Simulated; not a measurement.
# Ligand exchange: SiH(CH3)(NH2)2 + GeH3(NH2) → Si(CH3)(NH2)3 + GeH4

Species: SiH(CH3)(NH2)2, singlet; GeH3(NH2), singlet; Si(CH3)(NH2)3, singlet; GeH4 (germane) `[GeH4]`, singlet. The partners trade H for NH2: Si–H and Ge–NH2 bonds give way to Si–NH2 and Ge–H.

Shapes, held fixed at every level: PBE0-D4/def2-TZVP. Flexible molecules stand in one conformer, not always the lowest. Programs: an electronic-structure code. The zero-point and thermal change to 298 K, harmonic and unscaled (PBE0-D4/def2-TZVP), is -0.8 kJ/mol.

```tsv
level	kind	ΔH(298 K) (kJ/mol)	less CCSD(T)/def2-TZVPP
HF/def2-SVP	Hartree–Fock	-67.7	+5.8
r2SCAN-D4/def2-TZVPP	meta-GGA	-77.9	-4.4
r2SCAN0-D4/def2-TZVPP	global hybrid	-79.0	-5.5
wB97M-V/def2-TZVPP	range-separated hybrid	-77.7	-4.2
B2PLYP/def2-TZVPP	double hybrid	-72.0	+1.5
MP2/def2-SVP	perturbation theory	-67.5	+6.0
MP2/def2-TZVPP	perturbation theory	-73.2	+0.3
CCSD(T)/def2-TZVPP	coupled cluster or CI	-73.5	0.0
```

The highest level, CCSD(T)/def2-TZVPP, gives ΔH(298 K) = -73.5 kJ/mol; the levels span -79.0 to -67.5. The column of differences is taken from that level and isn't an error. No measured value is set beside it here. Relativity is left out for Ge. Outer-core shells of Ge are correlated, in sets that cover them unevenly.

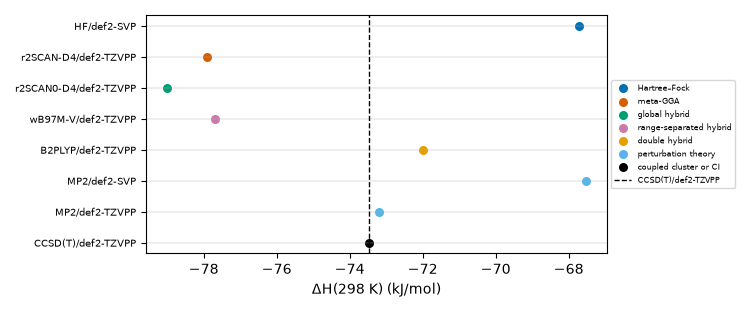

The values of the table, level by level.

Time and hardware: 28 timed runs behind this (inputs of 5 to 14 atoms) took 0.55 s to 2.9 min of wall time each (median 4.1 s), on 2 to 4 threads of Arm Neoverse V2 or Intel Xeon at 2.8 GHz (where recorded). Some hosts were shared, and the program was a development build.
